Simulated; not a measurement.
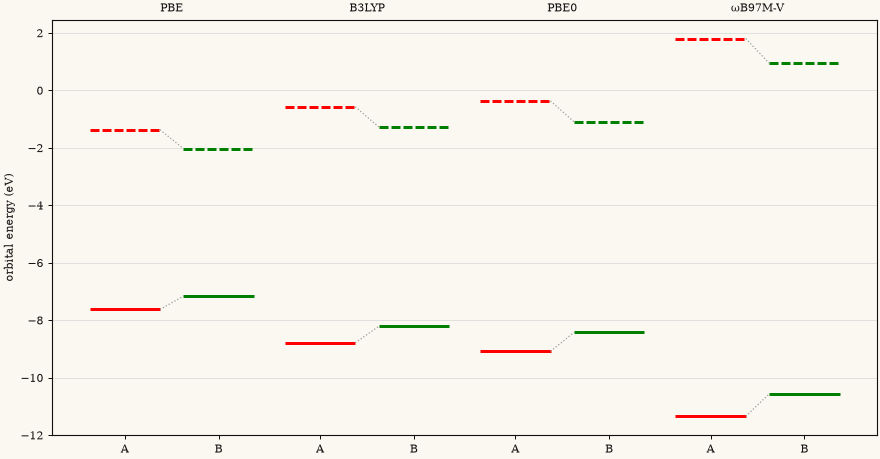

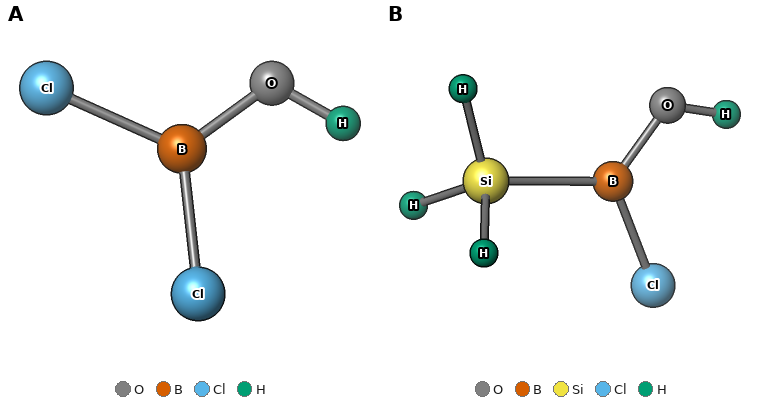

One change: A, BHOCl₂ (SMILES OB(Cl)Cl), becomes B, BSiH₄OCl (SMILES OB([SiH3])Cl). Cl on B is replaced by SiH₃. HOMO (solid) and LUMO (dashed) computed in def2-TZVPP at PBE0-D4/def2-TZVP geometries, both minima by their frequencies, gas phase. Empty levels above zero depend strongly on the basis.

### What does the change do to HOMO and LUMO?

PBE: the HOMO rises by 0.46 eV, the LUMO falls by 0.66 eV, and the separation goes from 6.26 to 5.14 eV. B3LYP: the HOMO rises by 0.57 eV, the LUMO falls by 0.70 eV, and the separation goes from 8.22 to 6.94 eV. PBE0: the HOMO rises by 0.66 eV, the LUMO falls by 0.73 eV, and the separation goes from 8.71 to 7.33 eV. ωB97M-V: the HOMO rises by 0.78 eV, the LUMO falls by 0.86 eV, and the separation goes from 13.15 to 11.51 eV.

### Do the functionals agree on the effect?

They agree on the direction for both levels; the HOMO shift lies between 0.46 and 0.78 eV and the LUMO shift between −0.86 and −0.66 eV, while the separations themselves differ by up to 6.9 eV between functionals.
